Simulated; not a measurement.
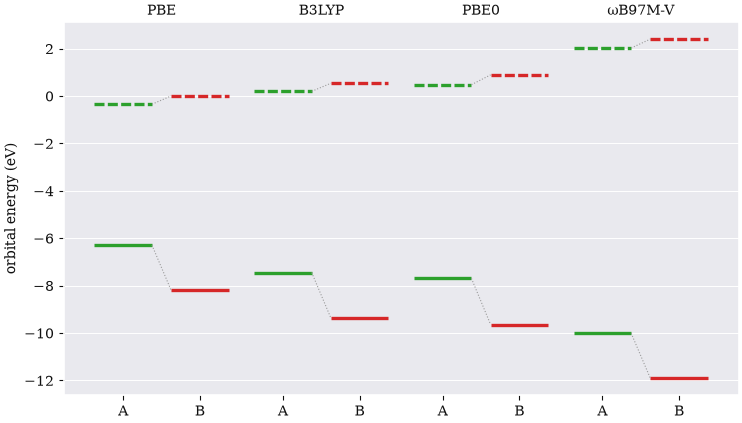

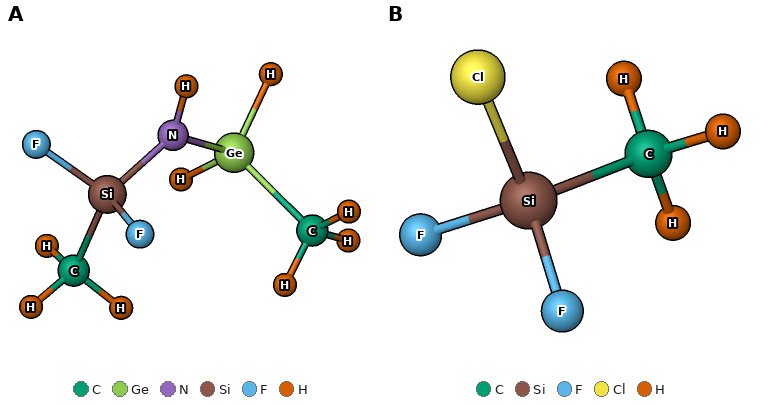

One change: A, C₂H₉F₂GeNSi (SMILES [CH3][GeH2][NH][Si](C)(F)F), becomes B, CH₃ClF₂Si (SMILES C[Si](F)(F)Cl). CH₆GeN (bound through N) on Si is replaced by Cl. HOMO (solid) and LUMO (dashed) computed in def2-TZVPP at PBE0-D4/def2-TZVP geometries, both minima by their frequencies, gas phase. Empty levels above zero depend strongly on the basis.

> What does the change do to HOMO and LUMO?

PBE: the HOMO falls by 1.90 eV, the LUMO rises by 0.35 eV, and the separation goes from 5.95 to 8.20 eV. B3LYP: the HOMO falls by 1.92 eV, the LUMO rises by 0.34 eV, and the separation goes from 7.65 to 9.91 eV. PBE0: the HOMO falls by 1.95 eV, the LUMO rises by 0.41 eV, and the separation goes from 8.17 to 10.54 eV. ωB97M-V: the HOMO falls by 1.90 eV, the LUMO rises by 0.38 eV, and the separation goes from 12.03 to 14.31 eV.

> Do the functionals agree on the effect?

They agree on the direction for both levels; the HOMO shift lies between −1.95 and −1.90 eV and the LUMO shift between 0.34 and 0.41 eV, while the separations themselves differ by up to 6.1 eV between functionals.

Note: one conformer of each flexible molecule.
